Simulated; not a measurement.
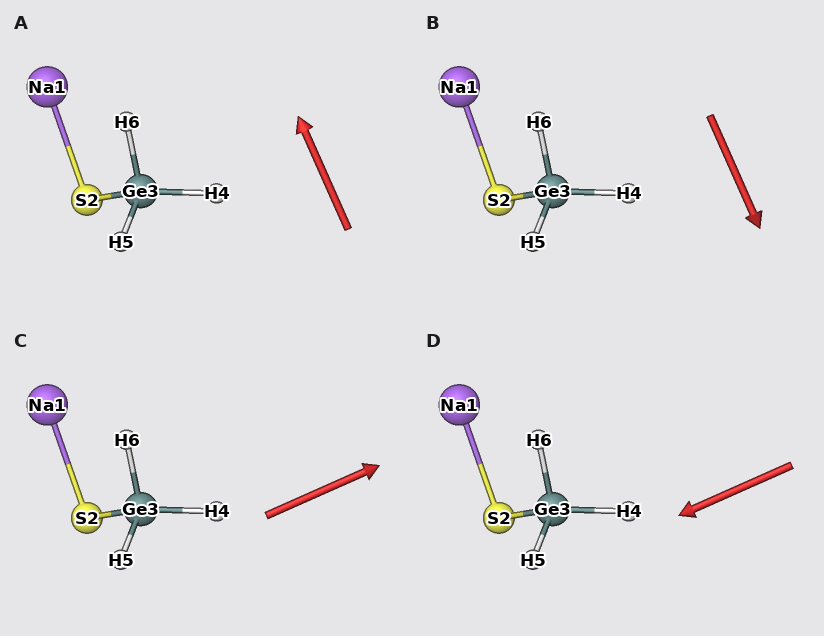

The same molecule four times, each with an arrow. The computed structure is the end point of a PBE-D4/def2-SVP optimisation. No frequency run is at hand to confirm it as a minimum. Level of theory: RKS PBE-D4/def2-SVP.

Which arrow points along the dipole moment, from the negative to the positive end?

Answer. A. The dipole moment is 7.51 D; it points from the side of H4, H5 to the side of Na1 (the outermost atoms at the two ends).

The run behind this (6 atoms in its input) needed 13 s on 2 threads of Arm Neoverse V1. The host was shared, so the time is rough. The program was a development build.
